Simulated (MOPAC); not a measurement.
# MgHSCl (SMILES [SH][Mg][Cl]) at PM7

Aim: the vertical ionisation energy of MgHSCl at PM7, from 2 runs. 

The calculation is run with MOPAC 23.2.5.

7 further runs of the same task are left out: 2 that didn't finish, 5 set aside as unsound or not needed.

## (1) The system as given

MgHSCl has 4 atoms, charge 0, and is taken as a singlet. As SMILES, `[SH][Mg][Cl]`. Geometry: optimised at PM7.

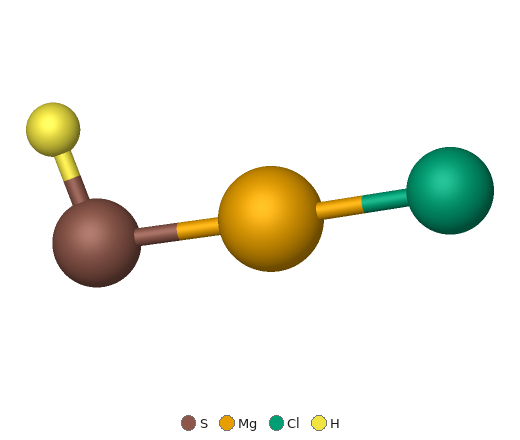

The structure, seen from a chosen angle (sulfur brown, magnesium amber, chlorine teal, hydrogen yellow).

## (2) Vibrational wavenumbers at PM7

Input file input.mop:

```
PM7 THERMO FORCE AUX(PRECISION=6) T=10M THREADS=1
PM7 frequencies

S     -0.308225 1     1.426680 1    -0.466655 1
Mg    -0.260547 1    -0.604760 1    -0.073759 1
Cl    -0.178871 1    -2.697908 1     0.351707 1
H      0.796623 1     1.858653 1     0.167383 1
```

On the command line:

```sh
$ mopac input.mop
```

input.out:

```text
MOPAC v23.2.5
PM7 CALCULATION RESULTS
[...]
           Empirical Formula: H S Mg Cl  =     4 atoms
      MOLECULAR POINT GROUP   :   Cs
[...]
 DIPOLE           X         Y         Z       TOTAL
 POINT-CHG.    -1.789     1.096     0.008     2.098
 HYBRID        -0.016     0.102     0.001     0.103
 SUM           -1.804     1.198     0.009     2.166
          GRADIENT NORM =   0.02122
[...]
          ZERO POINT ENERGY       6.152 KCAL/MOL
[...]
 FREQUENCY            99.54         S 1 -- Mg2         +66.9% (201.7%)      0.0%
[...]
 FREQUENCY           107.85         S 1 -- Mg2         +50.8% ( 87.5%)      0.0%
[...]
 FREQUENCY           298.35         S 1 -- Mg2         +42.6% ( 83.1%)     99.8%
[...]
 FREQUENCY           601.92         Mg2 -- Cl3         +52.1% ( 90.4%)    100.0%
[...]
 FREQUENCY           667.43         S 1 -- H 4         +96.4% ( 96.7%)      1.4%
[...]
 FREQUENCY          2528.13         S 1 -- H 4         +99.9% (100.0%)    100.0%
[...]
   TEMP. (K)   PARTITION FUNCTION   H.O.F.    ENTHALPY  HEAT CAPACITY ENTROPY
                                   KCAL/MOL   CAL/MOLE    CAL/K/MOL  CAL/K/MOL
 298.00  VIB.     0.9321D+01                  1356.0755     7.4895     8.9865
         ROT.     0.3054D+05                   888.2803     2.9808    23.5024
         INT.     0.2847D+06                  2244.3558    10.4703    32.4889
         TRA.     0.8646D+27                  1480.4672     4.9680    39.4939
         TOT.                      -64.854    3724.8230    15.4384    71.9827
 200.00  VIB.     0.4193D+01                   686.6901     6.0538     6.2818
         ROT.     0.1679D+05                   596.1613     2.9808    22.3137
[...]
           FORCE CONSTANT IN CARTESIAN COORDINATES (Millidynes/A)
    ATOM   CHEMICAL       X               Y               Z
   NUMBER   SYMBOL  FORCE CONSTANT  FORCE CONSTANT  FORCE CONSTANT
      1       S        1.836911        3.620447        0.035986
      2      Mg        3.845068        0.225221        0.120191
      3      Cl        2.127673        0.026826        0.029348
      4       H        0.428470        3.503678        0.002938
[...]
 * JOB ENDED NORMALLY *
[...]
```

Wall time 0.14 s (1 thread of Arm Neoverse N1, shared host).

## (3) The doublet cation: the energy at PM7

Input file calc.mop:

```
DOUBLET UHF DISP 1SCF CHARGE=1 PM7 THREADS=1 AUX(PRECISION=6)
ClHMgS energy

S     -0.308225 +1     1.426680 +1    -0.466655 +1
Mg    -0.260547 +1    -0.604760 +1    -0.073759 +1
Cl    -0.178871 +1    -2.697908 +1     0.351707 +1
H      0.796623 +1     1.858653 +1     0.167383 +1
```

On the command line:

```sh
$ mopac calc.mop
```

calc.out:

```text
MOPAC v23.2.5
PM7 CALCULATION RESULTS

 *  PM7        - The PM7 Hamiltonian to be used
 *  DOUBLET    - SPIN STATE DEFINED AS A DOUBLET
 *  UHF        - UNRESTRICTED HARTREE-FOCK CALCULATION
 *
 *
 *
 *                 CHARGE ON SYSTEM = +1
 *
 *
 *
 *  1SCF       - DO 1 SCF AND THEN STOP
 *  THREADS=1  - MULTI-THREADING NOT USED
 *  AUX        - OUTPUT AUXILIARY INFORMATION
 *  DISP       - PRINT DISPERSION AND HYDROGEN BOND ENERGIES
DOUBLET UHF DISP 1SCF CHARGE=1 PM7 THREADS=1 AUX(PRECISION=6)
 ClHMgS energy

   ATOM   CHEMICAL          X               Y               Z
  NUMBER   SYMBOL      (ANGSTROMS)     (ANGSTROMS)     (ANGSTROMS)

     1       S         -0.30822500  *   1.42668000  *  -0.46665500  *
     2      Mg         -0.26054700  *  -0.60476000  *  -0.07375900  *
     3      Cl         -0.17887100  *  -2.69790800  *   0.35170700  *
     4       H          0.79662300  *   1.85865300  *   0.16738300  *

          CARTESIAN COORDINATES

    NO.       ATOM           X           Y           Z

     1         S         -0.3082      1.4267     -0.4667
     2        Mg         -0.2605     -0.6048     -0.0738
     3        Cl         -0.1789     -2.6979      0.3517
     4         H          0.7966      1.8587      0.1674

           Empirical Formula: H S Mg Cl  =     4 atoms

      MOLECULAR POINT GROUP   :   Cs

 DOUBLET STATE CALCULATION

          UHF CALCULATION, NO. OF ALPHA ELECTRONS =    8
                           NO. OF BETA  ELECTRONS =    7

 -------------------------------------------------------------------------------
 DOUBLET UHF DISP 1SCF CHARGE=1 PM7 THREADS=1 AUX(PRECISION=6)
 ClHMgS energy

     1SCF WAS SPECIFIED, SO BFGS WAS NOT USED
     SCF FIELD WAS ACHIEVED

                              PM7 CALCULATION

          FINAL HEAT OF FORMATION =        152.74055 KCAL/MOL =     639.06647 KJ/MOL

          TOTAL ENERGY            =     -10930.48306 KCAL/MOL = ELECTRONIC ENERGY + CORE-CORE REPULSION
          ENERGY OF ATOMS         =      11083.48765 KCAL/MOL
                              SUM =        153.00458 KCAL/MOL
          DISPERSION ENERGY       =         -0.26403 KCAL/MOL
                              SUM =        152.74055 KCAL/MOL = FINAL HEAT OF FORMATION

          TOTAL ENERGY            =       -473.99061 EV
          ELECTRONIC ENERGY       =       -836.77782 EV
          CORE-CORE REPULSION     =        362.78721 EV
          COSMO AREA              =        110.48 SQUARE ANGSTROMS
          COSMO VOLUME            =         92.96 CUBIC ANGSTROMS

          IONIZATION POTENTIAL    =         14.695492 EV
          ALPHA SOMO LUMO (EV)    =        -14.699 -8.105
          BETA  SOMO LUMO (EV)    =        -14.695 -9.209
          NO. OF ALPHA ELECTRONS  =          8
          NO. OF BETA  ELECTRONS  =          7
          MOLECULAR WEIGHT        =         92.8259         POINT GROUP:  Cs

          MOLECULAR DIMENSIONS (Angstroms)

            Atom       Atom       Distance
            H     4   Cl     3     4.66345
           Cl     3    S     1     1.18944
           Mg     2    S     1     0.00013

          SCF CALCULATIONS        =          1

          WALL-CLOCK TIME         =      0.016 SECONDS
          COMPUTATION TIME        =      0.016 SECONDS

   ATOM   CHEMICAL          X               Y               Z
  NUMBER   SYMBOL      (ANGSTROMS)     (ANGSTROMS)     (ANGSTROMS)

     1       S         -0.30822500  *   1.42668000  *  -0.46665500  *
     2      Mg         -0.26054700  *  -0.60476000  *  -0.07375900  *
     3      Cl         -0.17887100  *  -2.69790800  *   0.35170700  *
     4       H          0.79662300  *   1.85865300  *   0.16738300  *

                             CARTESIAN COORDINATES

   1    S       -0.308225000     1.426680000    -0.466655000
   2   Mg       -0.260547000    -0.604760000    -0.073759000
   3   Cl       -0.178871000    -2.697908000     0.351707000
   4    H        0.796623000     1.858653000     0.167383000

           Empirical Formula: H S Mg Cl  =     4 atoms

      MOLECULAR POINT GROUP   :   Cs

          ALPHA EIGENVALUES
 -33.79432 -28.94475 -20.27345 -17.52961 -16.71999 -15.99384 -14.70035 -14.69931
  -8.10488  -7.58009  -7.48983  -7.43379  -7.27356  -4.80943  -4.77139  -4.46859
  -3.25609  -2.56302  68.11074  68.38928  68.38939  69.34438  69.34438

           BETA EIGENVALUES
 -31.64505 -28.83591 -20.01807 -17.10882 -15.95878 -14.70071 -14.69549  -9.20864
  -7.73357  -7.28674  -7.03072  -6.93822  -6.90731  -4.80870  -4.72068  -4.23491
  -3.18124  -2.52337  68.10798  68.38698  68.38888  69.34613  69.34613

              NET ATOMIC CHARGES AND DIPOLE CONTRIBUTIONS

  ATOM NO.   TYPE          CHARGE      No. of ELECS.   s-Pop       p-Pop       d-Pop
    1          S           0.333238        5.6668     1.83146     3.67504     0.16026
    2         Mg           0.929633        1.0704     0.62300     0.44737
    3         Cl          -0.423145        7.4231     1.98218     5.43980     0.00117
    4          H           0.160274        0.8397     0.83973
 DIPOLE           X         Y         Z       TOTAL
 POINT-CHG.     0.446     9.744    -1.449     9.861
 HYBRID         0.170     0.457     0.028     0.489
 SUM            0.615    10.201    -1.421    10.318

          ATOMIC ORBITAL ELECTRON POPULATIONS

     Atom    s        px        py        pz      x^2-y^2     xz        z^2       yz        xy
    1  S   1.83146   1.12333   1.47178   1.07993   0.04645   0.06403   0.01915   0.01795   0.01267
    2 Mg   0.62300   0.03666   0.36169   0.04902
    3 Cl   1.98218   1.96954   1.51967   1.95059   0.00066   0.00000   0.00020   0.00020   0.00011
    4  H   0.83973

                    (SZ)    =    0.500000
                    (S**2)  =    0.788873

          ATOMIC ORBITAL SPIN POPULATIONS

    Atom   Total    s     px     py     pz   x^2-y^2  xz     z^2    yz     xy
         Atomic
    1  S  1.0134  0.024  0.248  0.018  0.657  0.002  0.037  0.015  0.009  0.003
    2 Mg -0.0044 -0.005  0.001 -0.005  0.004
    3 Cl -0.0008 -0.000  0.001 -0.003  0.002 -0.000 -0.000 -0.000 -0.000 -0.000
    4  H -0.0082 -0.008

 *                    *
 * JOB ENDED NORMALLY *
 *                    *

 TOTAL JOB TIME:             0.03 SECONDS

 == MOPAC DONE ==
```

Run time: 0.04 s. Hardware: 1 thread of Arm Neoverse N1, shared host.

## (4) What came out

At PM7:

```
                                          quantity           value
                     run 2, PM7: heat of formation  -64.9 kcal/mol
            run 2, PM7: lowest harmonic wavenumber        100 cm⁻¹
           run 2, PM7: highest harmonic wavenumber       2528 cm⁻¹
                     run 2, PM7: zero-point energy     25.7 kJ/mol
                      doublet cation: total energy    -17.41883 Eh
        doublet cation: HOMO energy (over α and β)       -14.70 eV
        doublet cation: LUMO energy (over α and β)        -9.21 eV
                 doublet cation: dispersion energy    -1.10 kJ/mol
                 doublet cation: heat of formation  152.7 kcal/mol
                              doublet cation: ⟨S²⟩           0.789
vertical ionisation energy (to the doublet cation)        9.436 eV
```

The vertical ionisation energy comes to 9.44 eV (910 kJ/mol). All 6 modes (run 2, PM7) are real, so the shape is a minimum at this level.
